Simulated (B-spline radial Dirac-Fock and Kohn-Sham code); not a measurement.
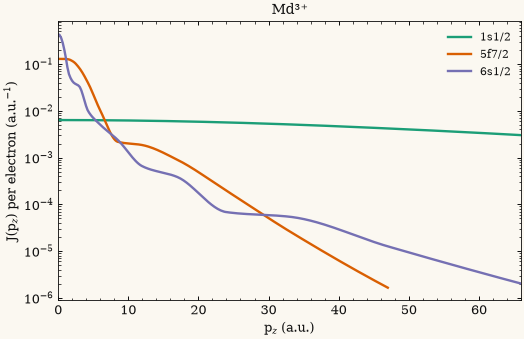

Compton profiles of the subshells 1s1/2, 5f7/2 and 6s1/2, per electron. It refers to the ion Md³⁺ ([Rn] 5f10 7s2), which is not the ground configuration. Method: the impulse approximation on Dirac–Fock orbitals (average of configuration) (computed with a radial B-spline solver). Open shells are averaged over j.

Question: Which of the subshells shown has the highest J(0), and what does that say?

Answer: 6s1/2, J(0) = 0.439 a.u.⁻¹. J(0) is half the mean of 1/p, so of those shown it has the most weight at low momentum.

Question: Which of them has the largest mean momentum?

Answer: 1s1/2, ⟨p⟩ = 135 a.u.
